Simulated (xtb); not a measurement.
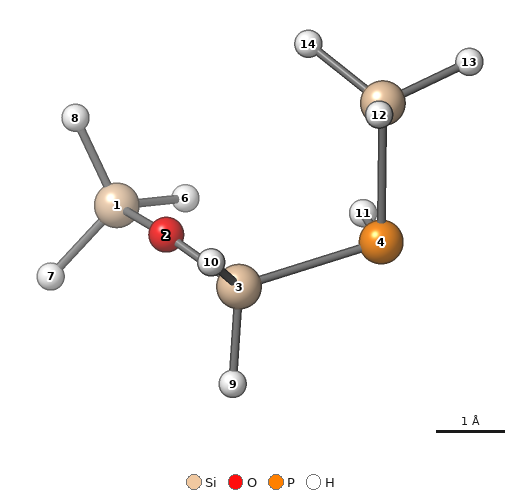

Figure 1. The structure as given in the input (ball-and-stick view, seen at a tilt; atoms are numbered from 1 in the order of the input). Bond lengths as drawn: H–P 1.38 Å, H–Si 1.46 to 1.47 Å, O–Si 1.62 Å and P–Si 2.23 to 2.24 Å.

## Energy and gradient calculation, with input and output: Si3PH9O (charge +1)

The run: energy and gradient calculation of Si3PH9O, charge +1, multiplicity 2. Method and program: GFN1-xTB (xtb 6.7.1).

The geometry is that of the parent species in another charge or spin state. The geometry comes from this level: GFN2-xTB.

Input (start.xyz):
```
14
start
Si    -1.25835    -0.38118     2.23296
O      0.12351    -0.35762     1.38316
Si     1.21808    -0.87339     0.30936
P      0.38914    -0.85314    -1.76950
Si     0.34404     1.32986    -2.21074
H     -2.32977    -0.89380     1.37860
H     -1.02757    -1.25850     3.37783
H     -1.46572     1.01565     2.60042
H      1.56245    -2.25399     0.64414
H      2.32736     0.06137     0.46673
H     -0.93553    -0.93122    -1.38549
H      1.73603     1.76380    -2.34046
H     -0.35611     1.48085    -3.48755
H     -0.32756     2.15131    -1.19945
```

Run as:
```bash
xtb start.xyz --grad -c 1 --uhf 1 --gfn 1 | tee out.txt
```

The program's output:
```
* xtb version 6.7.1
   ID    Z sym.   atoms
    1   14 Si     1, 3, 5
    2    8 O      2
    3   15 P      4
    4    1 H      6-14

           -------------------------------------------------
          |                Calculation Setup                |
           -------------------------------------------------

          program call               : xtb start.xyz --grad -c 1 --uhf 1 --gfn 1
          coordinate file            : start.xyz
          omp threads                :                     1

           -------------------------------------------------
          |                 G F N 1 - x T B                 |
           -------------------------------------------------

      * Hamiltonian:
        H0-scaling (s, p, d)           1.850000    2.250000    2.000000
        zeta-weighting                 0.000000
      * Dispersion:
        s8                             2.400000
        a1                             0.630000
        a2                             5.000000
        s9                             0.000000
      * Repulsion:
        kExp                           1.500000
        rExp                           1.000000
      * Coulomb:
        alpha                          2.000000
        third order                    atomic
        anisotropic                    false
      * Halogen bond correction:
        rad-scale                      1.300000
        damping                        0.440000

          ...................................................
          :                      SETUP                      :
          :.................................................:
          :  # basis functions                  62          :
          :  # atomic orbitals                  58          :
          :  # shells                           32          :
          :  # electrons                        31          :
          :  # halogen bonds                     0          :
          :  max. iterations                   250          :
          :  Hamiltonian                  GFN1-xTB          :
          :  restarted?                      false          :
          :  GBSA solvation                  false          :
          :  PC potential                    false          :
          :  electronic temp.          300.0000000     K    :
          :  accuracy                    1.0000000          :
          :  -> integral cutoff          0.2500000E+02      :
          :  -> integral neglect         0.1000000E-07      :
          :  -> SCF convergence          0.1000000E-05 Eh   :
          :  -> wf. convergence          0.2000000E-04 e    :
          :  Broyden damping             0.4000000          :
          :  net charge                          1          :
          :  unpaired electrons                  1          :
          ...................................................

 iter      E             dE          RMSdq      gap      omega  full diag
   1    -17.4476626 -0.174477E+02  0.601E+00    5.14       0.0  T
   2    -17.2450444  0.202618E+00  0.466E+00    4.12       1.0  T
   3    -17.2433048  0.173960E-02  0.341E+00    3.67       1.0  T
   4    -17.5429415 -0.299637E+00  0.119E+00    5.07       1.0  T
   5    -17.5666435 -0.237019E-01  0.812E-01    5.14       1.0  T
   6    -17.5759557 -0.931226E-02  0.528E-01    5.18       1.0  T
   7    -17.4792342  0.967215E-01  0.154E+00    5.09       1.0  T
   8    -17.5769026 -0.976683E-01  0.423E-01    5.20       1.0  T
   9    -17.5780910 -0.118848E-02  0.370E-01    5.20       1.0  T
  10    -17.5799940 -0.190302E-02  0.282E-01    5.20       1.0  T
  11    -17.5805858 -0.591716E-03  0.252E-01    5.19       1.0  T
  12    -17.5809247 -0.338952E-03  0.233E-01    5.19       1.0  T
  13    -17.5813147 -0.389957E-03  0.203E-01    5.19       1.0  T
  14    -17.5829239 -0.160926E-02  0.557E-02    5.19       1.0  T
  15    -17.5830027 -0.787950E-04  0.360E-02    5.19       1.0  T
  16    -17.5830377 -0.350084E-04  0.210E-02    5.19       1.3  T
  17    -17.5830537 -0.159184E-04  0.765E-03    5.19       3.5  T
  18    -17.5830558 -0.213827E-05  0.244E-03    5.19      10.9  T
  19    -17.5830560 -0.252586E-06  0.102E-04    5.19     260.8  T
  20    -17.5830560 -0.385469E-10  0.936E-05    5.19     285.4  T

   *** convergence criteria satisfied after 20 iterations ***

         #    Occupation            Energy/Eh            Energy/eV
      -------------------------------------------------------------
         1        2.0000           -0.9437700             -25.6813
       ...           ...                  ...                  ...
        10        2.0000           -0.6260946             -17.0369
        11        2.0000           -0.6230313             -16.9535
        12        2.0000           -0.6206911             -16.8899
        13        2.0000           -0.6007323             -16.3468
        14        1.9995           -0.5961648             -16.2225
        15        1.9420           -0.5915770             -16.0976
        16        1.0585           -0.5862879             -15.9537 (HOMO)
        17                         -0.3955618             -10.7638 (LUMO)
        18                         -0.3765691             -10.2470
        19                         -0.3694655             -10.0537
        20                         -0.3626513              -9.8682
        21                         -0.3465718              -9.4307
       ...                                ...                  ...
        58                          1.4896794              40.5362
      -------------------------------------------------------------
                  HL-Gap            0.1907261 Eh            5.1899 eV
             Fermi-level           -0.5399265 Eh          -14.6921 eV

 SCC (total)                   0 d,  0 h,  0 min,  0.033 sec
 SCC setup                      ...        0 min,  0.000 sec (  0.356%)
 Dispersion                     ...        0 min,  0.000 sec (  0.146%)
 classical contributions        ...        0 min,  0.000 sec (  0.081%)
 integral evaluation            ...        0 min,  0.006 sec ( 19.317%)
 iterations                     ...        0 min,  0.013 sec ( 39.033%)
 molecular gradient             ...        0 min,  0.013 sec ( 40.126%)
 printout                       ...        0 min,  0.000 sec (  0.906%)

         :::::::::::::::::::::::::::::::::::::::::::::::::::::
         ::                     SUMMARY                     ::
         :::::::::::::::::::::::::::::::::::::::::::::::::::::
         :: total energy             -17.453288416856 Eh    ::
         :: gradient norm              0.047534877348 Eh/a0 ::
         :: HOMO-LUMO gap              5.189921589676 eV    ::
         ::.................................................::
         :: SCC energy               -17.583056048560 Eh    ::
         :: -> electrostatic           0.099596215143 Eh    ::
         :: repulsion energy           0.136307198003 Eh    ::
         :: dispersion energy         -0.006539566299 Eh    ::
         :: halogen bond corr.         0.000000000000 Eh    ::
         :: add. restraining           0.000000000000 Eh    ::
         :: total charge               1.000000000000 e     ::
         :::::::::::::::::::::::::::::::::::::::::::::::::::::

           -------------------------------------------------
          |                Property Printout                |
           -------------------------------------------------

    * Orbital Energies and Occupations

         #    Occupation            Energy/Eh            Energy/eV
      -------------------------------------------------------------
         1        2.0000           -0.9437700             -25.6813
       ...           ...                  ...                  ...
         4        2.0000           -0.7915598             -21.5394
         5        2.0000           -0.7491267             -20.3848
         6        2.0000           -0.7355673             -20.0158
         7        2.0000           -0.7281789             -19.8148
         8        2.0000           -0.6907318             -18.7958
         9        2.0000           -0.6720574             -18.2876
        10        2.0000           -0.6260946             -17.0369
        11        2.0000           -0.6230313             -16.9535
        12        2.0000           -0.6206911             -16.8899
        13        2.0000           -0.6007323             -16.3468
        14        1.9995           -0.5961648             -16.2225
        15        1.9420           -0.5915770             -16.0976
        16        1.0585           -0.5862879             -15.9537 (HOMO)
        17                         -0.3955618             -10.7638 (LUMO)
        18                         -0.3765691             -10.2470
        19                         -0.3694655             -10.0537
        20                         -0.3626513              -9.8682
        21                         -0.3465718              -9.4307
        22                         -0.3357953              -9.1375
        23                         -0.3260232              -8.8715
        24                         -0.3082137              -8.3869
        25                         -0.3011500              -8.1947
        26                         -0.2891800              -7.8690
        27                         -0.2860483              -7.7838
       ...                                ...                  ...
        58                          1.4896794              40.5362
      -------------------------------------------------------------
                  HL-Gap            0.1907261 Eh            5.1899 eV
             Fermi-level           -0.5399265 Eh          -14.6921 eV

  Mulliken/CM5 charges         n(s)   n(p)   n(d)
     1Si    0.46593  0.21363   1.237  1.605  0.692
     2O    -0.35831 -0.38351   1.640  4.718  0.000
     3Si    0.50784  0.33238   1.200  1.462  0.830
     4P     0.03442 -0.05302   1.777  3.110  0.078
     5Si    0.39447  0.13588   1.330  1.703  0.572
     6H    -0.04032  0.04767   1.040  0.000  0.000
     7H    -0.01240  0.07625   1.012  0.000  0.000
     8H    -0.02869  0.06069   1.029  0.000  0.000
     9H    -0.01612  0.07370   1.016  0.000  0.000
    10H     0.01233  0.10344   0.988  0.000  0.000
    11H     0.12346  0.21924   0.877  0.000  0.000
    12H    -0.02868  0.05702   1.029  0.000  0.000
    13H    -0.03153  0.05389   1.032  0.000  0.000
    14H    -0.02238  0.06274   1.022  0.000  0.000

Wiberg/Mayer (AO) data.
largest (>0.10) Wiberg bond orders for each atom

 ---------------------------------------------------------------------------
     #   Z sym  total        # sym  WBO       # sym  WBO       # sym  WBO
 ---------------------------------------------------------------------------
     1  14 Si   4.012 --     2 O    1.178     8 H    0.905     6 H    0.895
                             7 H    0.881
     2   8 O    2.578 --     3 Si   1.332     1 Si   1.178
     3  14 Si   4.285 --     2 O    1.332     9 H    0.906     4 P    0.886
                            10 H    0.855     5 Si   0.127
     4  15 P    3.032 --     5 Si   0.979     3 Si   0.886    11 H    0.884
     5  14 Si   3.891 --     4 P    0.979    13 H    0.908    12 H    0.896
                            14 H    0.884     3 Si   0.127
     6   1 H    0.986 --     1 Si   0.895
     7   1 H    0.937 --     1 Si   0.881
     8   1 H    0.958 --     1 Si   0.905
     9   1 H    0.989 --     3 Si   0.906
    10   1 H    0.984 --     3 Si   0.855
    11   1 H    0.987 --     4 P    0.884
    12   1 H    0.986 --     5 Si   0.896
    13   1 H    0.990 --     5 Si   0.908
    14   1 H    0.986 --     5 Si   0.884
 ---------------------------------------------------------------------------

Topologies differ in total number of bonds
Writing topology from bond orders to xtbtopo.mol

 dipole moment from electron density (au)
     X       Y       Z
   0.1866  -0.4219  -0.7986  total (Debye):    2.344

           -------------------------------------------------
          | TOTAL ENERGY              -17.453288416856 Eh   |
          | GRADIENT NORM               0.047534877348 Eh/α |
          | HOMO-LUMO GAP               5.189921589676 eV   |
           -------------------------------------------------

------------------------------------------------------------------------
------------------------------------------------------------------------
 total:
 *  cpu-time:     0 d,  0 h,  0 min,  0.045 sec
 * ratio c/w:     1.000 speedup
 SCF:
 *  cpu-time:     0 d,  0 h,  0 min,  0.034 sec
 * ratio c/w:     1.000 speedup
```

Standard error:
```
normal termination of xtb
```

Summary:

- outcome: converged
- electrons treated: 31
- total energy: −17.453288 hartree
- dispersion energy: −0.006540 hartree
- basis functions: 62
- largest force: 1.678 eV/Å
- hardware: 1 thread of Intel Xeon @ 2.50GHz (Skylake/Cascade Lake), 16 GiB of memory available, shared host
- peak memory: 0.07 GiB
